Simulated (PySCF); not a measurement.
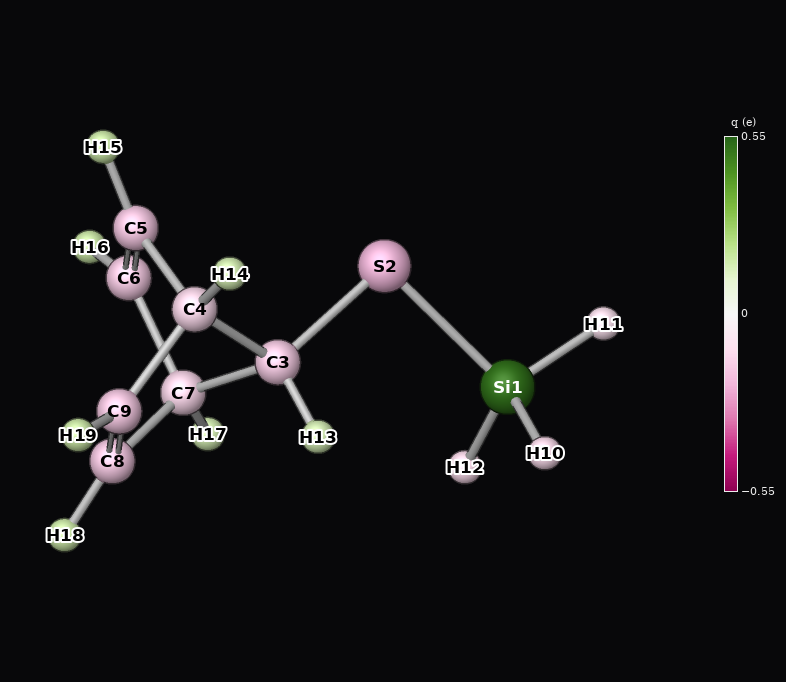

Atoms are coloured by their IAO charges. The geometry was computed by an optimisation with PBE0-D3(BJ)/def2-SVP. No frequency run is at hand to confirm it as a minimum. Level of theory: PBE0/pcSseg-1 in acetonitrile (IEF-PCM) (PySCF 2.14.0).

Question: Which atom carries the highest charge (most positive or least negative)?

Answer: Si1 (0.52 e).

Question: And the lowest?

Answer: S2 (−0.21 e).

Give the IAO charges atom by atom.

```csv
atom,value (e)
Si1,0.52
S2,−0.21
C3,−0.16
C4,−0.13
C5,−0.17
C6,−0.16
C7,−0.13
C8,−0.17
C9,−0.17
H10,−0.12
H11,−0.10
H12,−0.12
H13,0.15
H14,0.15
H15,0.16
H16,0.16
H17,0.15
H18,0.16
H19,0.16
```

Cost: the PBE0/pcSseg-1 NMR shielding run behind this (19 atoms in its input) took 61 s of wall time on one thread of Intel Xeon Platinum 8175M, with a peak memory of 1.1 GiB. The host was shared with other jobs, which can slow a run.
